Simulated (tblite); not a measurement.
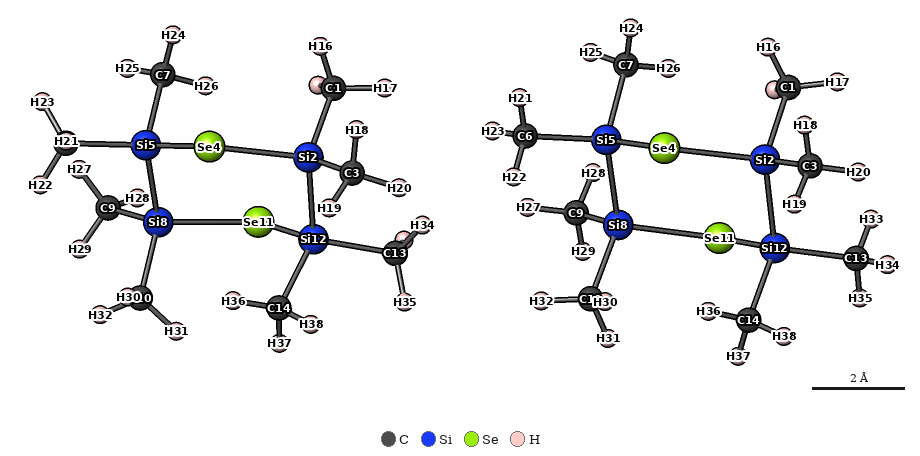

Two geometries of C₈H₂₄Se₂Si₄, drawn at one scale. One is the start of a relaxation, the other its converged end. A ball-and-stick model, seen at a tilt.

Method: GFN2-xTB geometry optimisation, gas phase (tblite 0.8.0). 

Which geometry has the lower energy?

Answer. The right one is the relaxed one. The largest move after the best rigid fit is that of an H atom, 1.19 Å. By element the largest moves are H 1.19 Å, Se 0.37 Å, C 0.36 Å, Si 0.19 Å. Near-neighbour distances that change, for instance: Si–Si 2.212 → 2.358 Å, Se–Si 2.258 → 2.348 Å, Se–Si 2.280 → 2.347 Å, C–Si 1.845 → 1.911 Å. Among the angles between lasting bonds that change: Se–Si–C 112.1° → 102.9°, H–C–H 116.0° → 108.0°, C–Si–Si 105.3° → 112.9°. Among other motions, torsion angles change about C–Si by about 55°, C–Si by about 55°, C–Si by about 50°. The energy falls by 1.410 eV in 200 geometry steps.

A run of the GFN2-xTB geometry optimisation behind this (38 atoms in its input) took 17 s of wall time on 2 threads of Intel Xeon Platinum 8259CL, with a peak memory of 0.19 GiB. The host was shared, so the time is rough.
